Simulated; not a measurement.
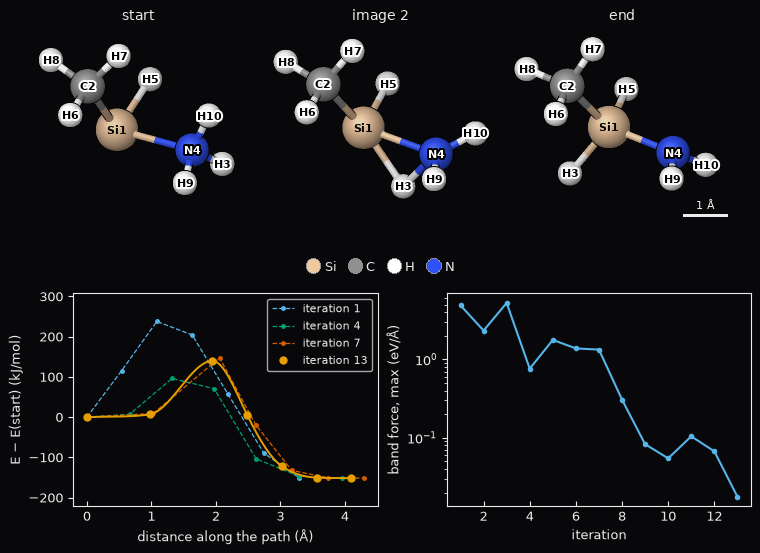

A search for the minimum-energy path of CH7NSi by the nudged elastic band. Images are numbered from 0 (start) to 6 (end). The plot follows the band through its iterations. Style: ball-and-stick. Shown from a free direction.

All numbers below come from RKS PBE0-D4/def2-SVP.

The input:
```yaml
crystal:
  periodic: [false, false, false]
  atoms:
    - {symbol: Si, position_ang: [-0.855134, 0.285106, 0.861319]}
    - {symbol: C, position_ang: [0.861255, 1.052507, 0.443991]}
    - {symbol: H, position_ang: [-1.425597, -1.750733, -0.579518]}
    - {symbol: N, position_ang: [-0.541353, -1.290992, -0.389342]}
    - {symbol: H, position_ang: [-1.628668, 0.956681, -0.277030]}
    - {symbol: H, position_ang: [1.671616, 0.547818, 0.979680]}
    - {symbol: H, position_ang: [1.116944, 1.090390, -0.621366]}
    - {symbol: H, position_ang: [0.855721, 2.087439, 0.803836]}
    - {symbol: H, position_ang: [0.070982, -1.968944, 0.051409]}
    - {symbol: H, position_ang: [-0.125766, -1.009374, -1.273080]}
basis:
  gaussian: {orbitals: def2-SVP}
hamiltonian: {xc: pbe0, dispersion: d4}
neb:
  images: 5
  climbing: true
  max_iterations: 40
  initial_path: idpp
  final_atoms:
    - {symbol: Si, position_ang: [-0.669537, 0.001013, 0.055172]}
    - {symbol: C, position_ang: [0.827279, 0.973117, 0.593795]}
    - {symbol: H, position_ang: [-1.376015, -0.474152, 1.286315]}
    - {symbol: N, position_ang: [-0.183419, -1.252010, -1.024818]}
    - {symbol: H, position_ang: [-1.632902, 0.847992, -0.700037]}
    - {symbol: H, position_ang: [1.538568, 0.332564, 1.122578]}
    - {symbol: H, position_ang: [1.337731, 1.411402, -0.266258]}
    - {symbol: H, position_ang: [0.538936, 1.777762, 1.274986]}
    - {symbol: H, position_ang: [0.494573, -1.934824, -0.724790]}
    - {symbol: H, position_ang: [-0.875216, -1.682963, -1.617042]}
```

Run as
```bash
dft run in.yaml --threads 2 --pin off --events-out ev --progress --plain --max-ram 4352MiB
```

Q: How did the profile develop, and is the result final?

A: The run is converged, with reservations. The band converged in 13 iterations. The largest component of the band force went from 4.9 to 0.018 eV/Å. The climbing image converged on the top of the path. The largest force component is 0.29 eV/Å at the start and 0.24 eV/Å at the end; unless such forces sit on atoms held in place, that end is no minimum, and the barrier measured from it can be far off. The first iteration put the highest image at 237.9 kJ/mol. Forward barrier 139.8 kJ/mol, backward barrier 291.3 kJ/mol, with image 2 at the top; the reaction energy is −151.5 kJ/mol.

Run time: the run behind this (10 atoms in its input) took 72 s of wall time on 2 threads (processor not recorded). The program was a development build.
